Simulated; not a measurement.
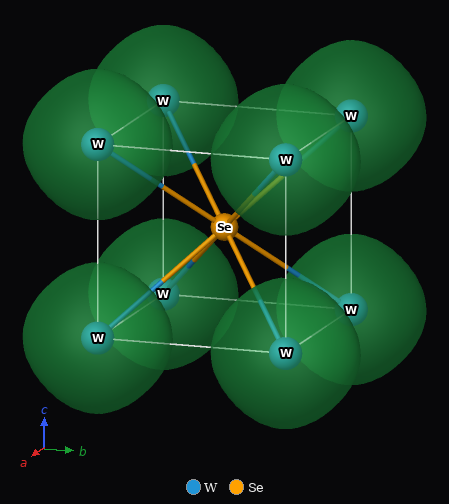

The picture shows: WSe. Isosurfaces of the magnetisation density (up minus down) at +0.15 (green) and −0.15 e/Å³ (red), seen slightly off an axis. Sticks mark near contacts.

Space group Pm-3m; started from the CsCl (B2) prototype, which need not be the ambient phase; computed pressure about 7 GPa in this cell; Hubbard U of 6.2 eV on W d only; spin-polarised.

All numbers below come from an electronic-structure code, DFT PBE+U, scalar-relativistic, plane waves, PAW.

The density is the valence pseudo-density of a PAW calculation; it isn't the true density close to the nuclei.

Where is the spin, and how is it ordered?

Answer. The largest spin moments sit on W: +3.4 μB in one cell of 2 atoms, with smaller moments on other sites: Se (up to −0.37 μB): parallel main moments in this solution. The cell of the calculation (2 atoms) carries 4.0 μB of net spin moment. Only one sign reaches the isovalue.

Timing: a run of the PBE+U single point behind this (2 atoms in its input) took 14 s of wall time on one thread of Intel Xeon at 2.7 GHz, with a peak memory of 0.47 GiB. The host was shared, so the time is rough. The program was a development build.
